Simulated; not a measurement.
**C3H10OSi (SMILES CC(C)(O)[SiH3]): density, localisation and related maps**

```xyz
15

C    -1.0308    0.4335    0.9933
C    -0.0795   -0.2761    0.0407
C     1.3334   -0.2981    0.6056
O    -0.5324   -1.6076   -0.2086
Si   -0.1061    0.5485   -1.6769
H    -1.0271   -0.0673    1.9699
H    -0.7356    1.4732    1.1569
H    -2.0531    0.4191    0.6100
H     1.3397   -0.7991    1.5820
H     1.7240    0.7121    0.7529
H     2.0122   -0.8395   -0.0565
H    -0.5415   -2.0832    0.6297
H     0.3504    1.9599   -1.5409
H     0.8108   -0.1664   -2.6019
H    -1.4862    0.5403   -2.2270
```

Geometry: PBE0-D4/def2-TZVP.

Theory: RKS PBE0-D4/def2-TZVPP.

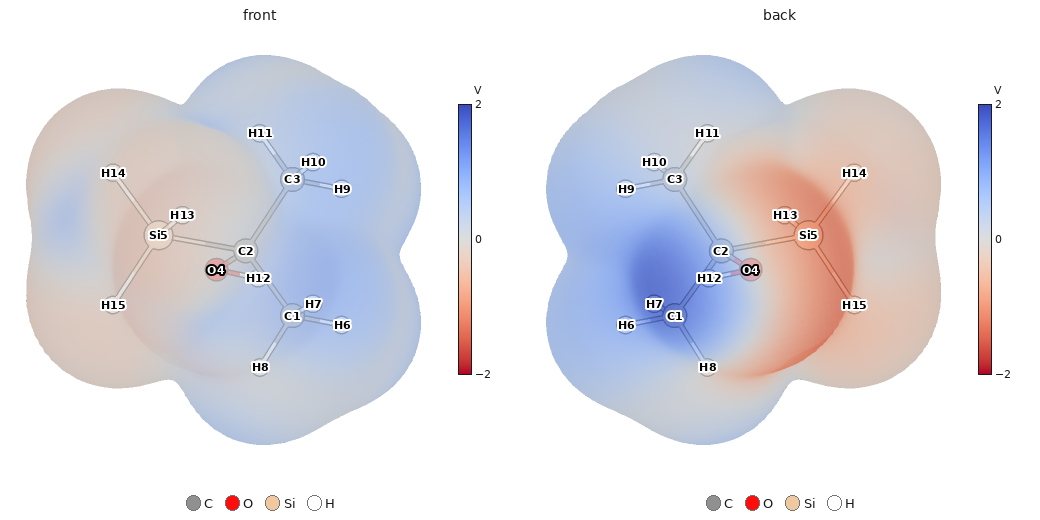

Figure 1. The electrostatic potential painted on the density surface at 0.001 e/bohr³, seen from the front and from behind; red is negative and blue positive.

Describe the electrostatic potential map.

The most negative region (about −1.3 V) lies over O4, the most positive (about +1.7 V) over H12. O4 is a likely acceptor of a hydrogen bond.

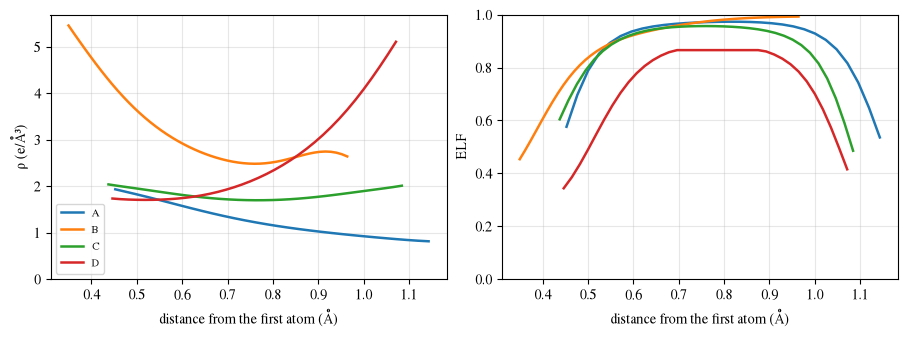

Figure 2. Total electron density and electron localisation function along straight lines between neighbouring atoms. The curves leave out the atomic cores.

Which curve belongs to which contact (C–C, C–O, C–Si and O–H)? The first atom named is at distance zero.

Curve A: C–Si (1.91 Å): ρ at the midpoint is about 0.97 e/Å³; the ELF peaks at about 1 between the atoms, as expected for localised, covalent bonding. Curve B: O–H (0.96 Å): the density is about 3.8 e/Å³ at the midpoint; the ELF climbs to about 1 towards the hydrogen, as it does in any bond to H (an ordinary covalent bond to hydrogen). Curve C: C–C (1.52 Å): ρ is about 1.7 e/Å³ halfway; the ELF peaks at about 0.95 between the atoms (a shared electron pair). Curve D: C–O (1.43 Å): ρ is about 2 e/Å³ halfway, with its minimum of 1.7 e/Å³ about 0.5 Å from C; the ELF peaks at about 0.85 between the atoms (a polar covalent bond).

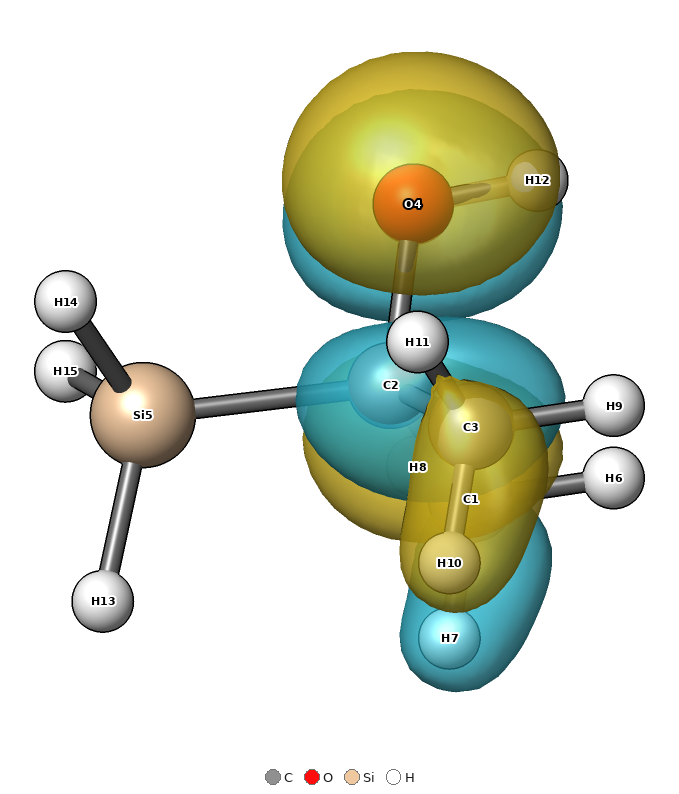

Figure 3. The HOMO at ±0.1 Å⁻³ᐟ² (yellow and cyan are the two phases), seen from one side.

Where does this orbital lie, and at what energy?

Its weight (Hirshfeld) is mainly on O4 (about 60 %), C2 (about 10 %), C1 (about 10 %) and C3 (about 10 %). Its energy is −8.02 eV.

Time and hardware: the PBE0-D4/def2-TZVPP single point behind this (15 atoms in its input) needed 3.3 s of wall time on 4 threads of Intel Xeon Platinum 8488C. Launch command: `dft run in.yaml --threads 4 --pin off --events-out ev --progress --plain --max-ram 10444MiB`. The host was shared, and the program was a development build.
